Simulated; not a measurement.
# Si2H8S (built from SMILES S.[SiH3][SiH3]): search for a transition state

Aim: find the saddle point of a four-centre ligand exchange that is to form Si1–S7, H2–H6 and break Si1–H2, H6–S7, prove it by its vibrations, and relax downhill on both sides to see what it joins.

Computed with an electronic-structure code, Gaussian basis. Level: PBE0-D4, def2-SVP first, then def2-TZVP.

152 further runs of the same task are left out: 152 set aside as unsound or not needed.

**1. The system as given**

The guess: 11 atoms, charge 0, spin multiplicity 1.

Atoms are counted from 1 here; the program's logs count them from 0.

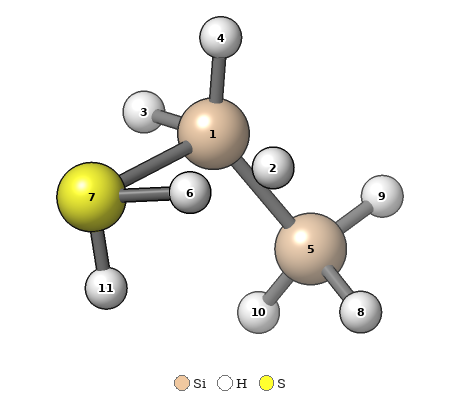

Start geometry, drawn with silicon light orange, hydrogen white, sulfur yellow; atoms are numbered from 1 in the order of the file.

Coordinates:

```xyz
11

Si   -0.8829    0.1263   -0.3654
H    -0.3894   -1.7306    0.0924
H    -1.1341    1.4256   -1.0757
H    -2.1737   -0.4990   -0.6120
Si    0.4361    0.7692    1.4098
H     0.1419   -1.7766   -1.0505
S     0.3394   -0.7413   -2.1848
H     1.2824   -0.2777    1.9889
H    -0.4924    1.2420    2.4368
H     1.3355    1.8815    1.0732
H     1.5374   -0.4195   -1.7125
```

Distances that are to change: Si1–S7 2.36 Å, H2–H6 1.26 Å, Si1–H2 1.98 Å, H6–S7 1.55 Å.

**2. Constrained relaxation of the guess**

Contents of hold/in.yaml:

```yaml
crystal:
  periodic: [false, false, false]
  atoms:
    - {symbol: Si, position_ang: [-0.882900, 0.126300, -0.365400]}
    - {symbol: H, position_ang: [-0.389400, -1.730600, 0.092400]}
    - {symbol: H, position_ang: [-1.134100, 1.425600, -1.075700]}
    - {symbol: H, position_ang: [-2.173700, -0.499000, -0.612000]}
    - {symbol: Si, position_ang: [0.436100, 0.769200, 1.409800]}
    - {symbol: H, position_ang: [0.141900, -1.776600, -1.050500]}
    - {symbol: S, position_ang: [0.339400, -0.741300, -2.184800]}
    - {symbol: H, position_ang: [1.282400, -0.277700, 1.988900]}
    - {symbol: H, position_ang: [-0.492400, 1.242000, 2.436800]}
    - {symbol: H, position_ang: [1.335500, 1.881500, 1.073200]}
    - {symbol: H, position_ang: [1.537400, -0.419500, -1.712500]}
basis:
  gaussian: {orbitals: def2-SVP}
hamiltonian: {xc: pbe0, dispersion: d4}
relax: {f_tol: 0.04, max_steps: 150, escape_saddle: false, constraints: [{distance: [0, 6]}, {distance: [1, 5]}, {distance: [0, 1]}, {distance: [5, 6]}]}
```

Launch:

```console
$ dft run in.yaml --threads 4 --pin off --events-out ev --progress --plain --max-ram 9574MiB
```

After this run come: Force constants to start from; Saddle search in the small basis; Saddle search in triple zeta; Vibrations at the point found; Relaxing after a step of 0.30 Å one way along the mode; Relaxing after a step of 0.30 Å the other way along the mode.

**Question.** What will these runs give? Wanted: imaginary mode; barrier from the start side; barrier from the end side; energy of the step; pairs that change; zero-point energy at the saddle.

The runs gave:

| quantity | value |
| --- | --- |
| imaginary mode | 1291i cm⁻¹ |
| barrier from the start side | 45.3 kcal/mol |
| barrier from the end side | 53.7 kcal/mol |
| energy of the step | -8.4 kcal/mol |
| pairs that change | Si1–S7 formed, H2–H6 formed, Si1–H2 broken, H6–S7 broken |
| zero-point energy at the saddle | 1.719 eV |

**Reading.** The point has a single imaginary mode (1291i cm⁻¹), as a transition state must. The two relaxations end on the structures that were planned. At PBE0-D4/def2-TZVP the electronic barrier is 45.3 kcal/mol, about 76 kT at 298 K, and the step runs 8.4 kcal/mol downhill. With so stiff a mode tunnelling counts: Wigner's rough correction is a factor of 2.6 at 298 K. The ends are the nearest minima, not always the lowest complexes.

Cost: 160 of the runs behind this (inputs of 2 to 11 atoms) took 0.1 s to 1.7 min of wall time each (median 1.8 s), on 4 threads of Arm Neoverse V1. For example: PBE0-D4/def2-SVP (5 runs, 11 atoms), 0.8 to 48 s each; PBE0-D4/def2-TZVP relaxation (4 runs, 2 to 9 atoms), 0.15 to 12 s each; PBE0-D4/def2-TZVP vibrational analysis (7 runs, 2 to 11 atoms), 0.25 to 96 s each; PBE0-D4/def2-TZVP (2 runs, 11 atoms), 43 s to 1.7 min each. Each time covers all that its run computed. The hosts were shared, so the times are rough. The program was a development build.
